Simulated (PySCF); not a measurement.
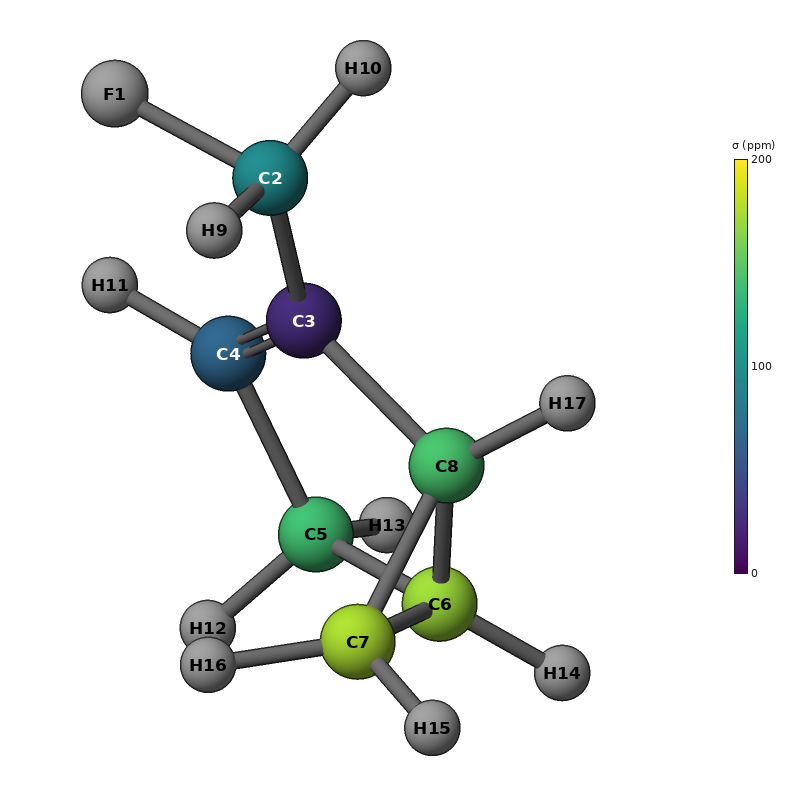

Atoms are coloured by their isotropic NMR shieldings (C only, the others grey). Geometry: a frame of a GFN2-xTB molecular-dynamics simulation, not a minimum. Properties computed with GIAO PBE0/pcSseg-1 NMR shielding, non-relativistic, gas phase (PySCF 2.14.0).

Give the isotropic NMR shieldings of the C atoms atom by atom.

```
atom  σ (ppm)
  C2     95.4
  C3     26.0
  C4     65.8
  C5    139.6
  C6    170.6
  C7    175.0
  C8    142.3
```

Time and hardware: the PBE0/pcSseg-1 NMR shielding run behind this (17 atoms in its input) needed 75 s (wall time) on one thread (processor not recorded).
